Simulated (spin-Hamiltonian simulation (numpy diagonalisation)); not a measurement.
# A nitrogen-centred radical: resonance fields against angle

Each point is a computed resonance of a nitrogen-centred radical at 9.5 GHz for one direction of the field in the zy plane. Spin S = 1/2; g = 2.0085, 2.0048 and 2.0022 along x, y and z; A⊥(¹⁴N) = 11.7 MHz and A∥(¹⁴N) = 78.7 MHz.

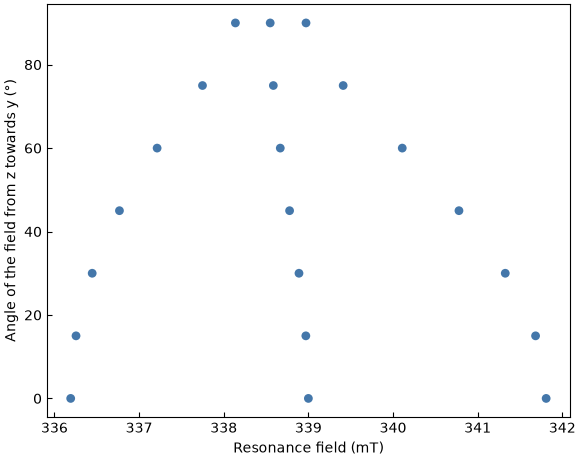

The ¹⁴N nucleus, with spin 1, splits the resonance into three. With the field along z the lines run from 336.2 to 341.8 mT, so |A| = g μ_B ΔB/h = 78.7 MHz for a mean step of 2.81 mT. With the field along y the lines run from 338.1 to 339.0 mT, so |A| = g μ_B ΔB/h = 11.7 MHz for a mean step of 0.42 mT.
